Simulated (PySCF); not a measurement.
**NMR shielding calculation of C6H9FSi**

The run: NMR shielding calculation of C6H9FSi. Method and program: GIAO CAM-B3LYP/pcSseg-1 NMR shielding, non-relativistic, IEF-PCM chloroform (PySCF 2.14.0).

The geometry comes from this level: GFN2-xTB. Figures and captions count atoms from 1; the log counts them from 0 in places.

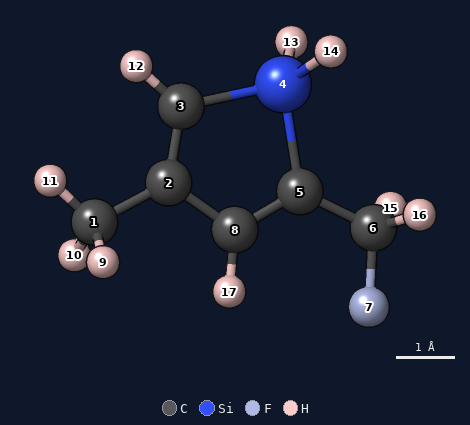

The structure as given in the input (ball-and-stick view, seen at a tilt; atoms are numbered from 1 in the order of the input). Bond lengths as drawn: C–C 1.34 to 1.49 Å, C–F 1.38 Å, C–H 1.08 to 1.10 Å, C–Si 1.88 to 1.90 Å and H–Si 1.46 Å.

## Input file
```
{"job": {"xc": "CAM-B3LYP", "basis": "pcSseg-1", "solvent": "chloroform", "kind": "nmr", "pop": false}, "charge": 0, "multiplicity": 1}
C      2.499773    -0.852639    -0.212700
C      1.234060    -0.103956     0.040915
C      1.140176     1.115054     0.597733
Si    -0.657887     1.639389     0.708777
C     -1.142766    -0.010610    -0.088869
C     -2.528131    -0.449026    -0.392416
F     -2.579315    -1.696368    -0.975735
C     -0.037273    -0.721994    -0.337265
H      2.599630    -1.069068    -1.276518
H      2.483825    -1.805160     0.317436
H      3.365828    -0.281871     0.113751
H      2.010537     1.664967     0.915339
H     -1.183948     1.769932     2.068594
H     -1.023273     2.784084    -0.127108
H     -3.131082    -0.509369     0.522520
H     -3.015000     0.241299    -1.092910
H     -0.042154    -1.702637    -0.791455
```

The first line tells a small driver script what to run in PySCF; the rest is the geometry in Å.

Launched with:
```bash
OMP_NUM_THREADS=1 python <driver script> task.json out
```

## What the program printed
```
coarse grid: 14808 points
cycle   1  E = -623.0211306860  dE =  1.228e+00  |g| = 5.837e-01  |ddm| = 3.800e+00
cycle   2  E = -623.0235279536  dE = -2.397e-03  |g| = 6.495e-01  |ddm| = 1.007e+00
cycle   3  E = -623.0913499447  dE = -6.782e-02  |g| = 6.249e-02  |ddm| = 5.060e-01
cycle   4  E = -623.0919774541  dE = -6.275e-04  |g| = 3.314e-02  |ddm| = 7.840e-02
cycle   5  E = -623.0922252133  dE = -2.478e-04  |g| = 5.844e-03  |ddm| = 3.494e-02
cycle   6  E = -623.0922334340  dE = -8.221e-06  |g| = 2.805e-03  |ddm| = 7.610e-03
final grid: 139128 points
cycle   7  E = -623.1586501242  dE = -2.782e-05  |g| = 4.803e-03  |ddm| = 2.074e-02
cycle   8  E = -623.1586482893  dE =  1.835e-06  |g| = 5.871e-03  |ddm| = 8.455e-03
cycle   9  E = -623.1586553075  dE = -7.018e-06  |g| = 5.374e-04  |ddm| = 4.134e-03
cycle  10  E = -623.1586553715  dE = -6.405e-08  |g| = 1.469e-04  |ddm| = 5.952e-04
cycle  11  E = -623.1586553792  dE = -7.633e-09  |g| = 4.996e-05  |ddm| = 2.510e-04
cycle  12  E = -623.1586553800  dE = -8.263e-10  |g| = 1.679e-05  |ddm| = 7.054e-05
```

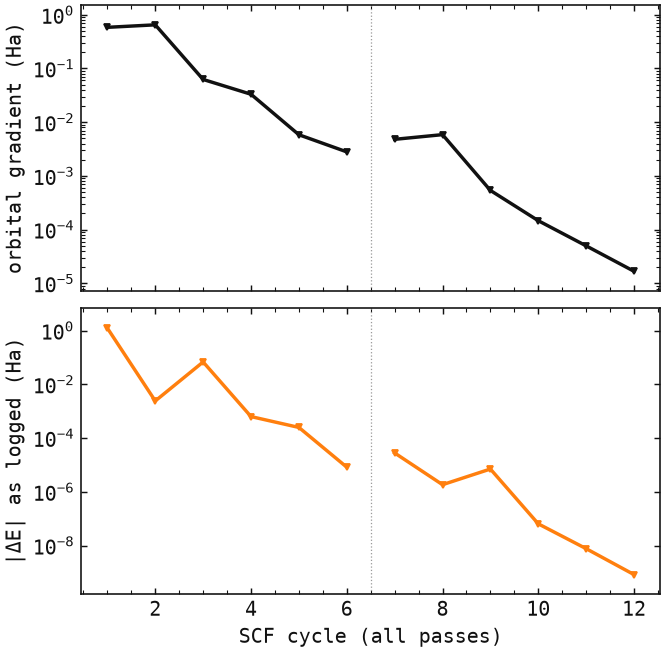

Convergence of the self-consistent field: orbital gradient and size of the energy change against the SCF cycle. The dotted line marks the change from a coarse to the final integration grid. The first 6 cycles use a coarse grid, the final grid takes over at cycle 7, and the field converges after 12 cycles in all.

```
converged SCF energy = -623.1586553800

GIAO shielding tensors (ppm)
atom      isotropic    diamagn.    paramagn.     s11        s22        s33       span
  0 C      160.737     244.072     -83.336    146.843    149.911    185.457     38.614
  1 C       11.524     262.223    -250.699   -119.667     16.736    137.503    257.171
  2 C       61.973     258.222    -196.249    -42.609     74.615    153.913    196.522
  3 Si     387.193     882.577    -495.385    317.885    394.306    449.387    131.502
  4 C       27.967     266.500    -238.533    -72.256     17.185    138.971    211.226
  5 C       95.278     236.775    -141.496     61.582     75.945    148.308     86.726
  6 F      427.690     475.399     -47.710    401.484    420.366    461.219     59.735
  7 C       35.995     253.721    -217.726    -74.348     44.971    137.361    211.710
  8 H       29.536      28.355       1.181     25.974     27.753     34.881      8.907
  9 H       29.535      28.355       1.180     25.974     27.749     34.881      8.907
 10 H       29.530      28.412       1.118     25.287     29.050     34.255      8.968
 11 H       26.156      32.507      -6.350     25.002     25.159     28.309      3.307
 12 H       27.298      29.858      -2.560     24.212     25.261     32.422      8.210
 13 H       27.300      29.861      -2.561     24.215     25.261     32.425      8.210
 14 H       25.959      26.862      -0.903     20.954     27.074     29.849      8.895
 15 H       25.960      26.862      -0.902     20.948     27.076     29.855      8.907
 16 H       24.830      34.565      -9.735     21.818     23.074     29.599      7.782
```

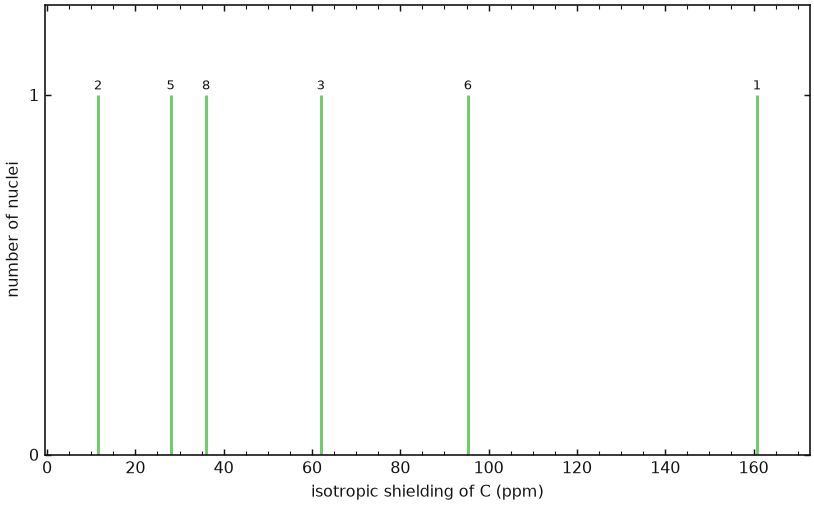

Isotropic shieldings of the carbon nuclei in this fixed geometry, labelled by atom number; shielding grows to the right, so chemical shift grows to the left. The least shielded is C2 (11.5 ppm), the most shielded C1 (160.7 ppm).

## Summary

```json
{"quantity": "outcome", "value": "converged"}
{"quantity": "total energy", "value": "−623.158655 hartree"}
{"quantity": "HOMO", "value": "−7.65 eV"}
{"quantity": "LUMO", "value": "−0.12 eV"}
{"quantity": "dipole moment", "value": "1.60 D"}
{"quantity": "isotropic shielding, C", "value": "11.5 to 160.7 ppm"}
{"quantity": "isotropic shielding, Si", "value": "387.2 ppm"}
{"quantity": "isotropic shielding, F", "value": "427.7 ppm"}
{"quantity": "isotropic shielding, H", "value": "24.8 to 29.5 ppm"}
{"quantity": "hardware", "value": "1 CPU thread, shared host"}
{"quantity": "wall time", "value": "27 s"}
{"quantity": "peak memory", "value": "1.1 GiB"}
```

Hardware used: one thread of Arm Neoverse V2. The machine was shared with other jobs.
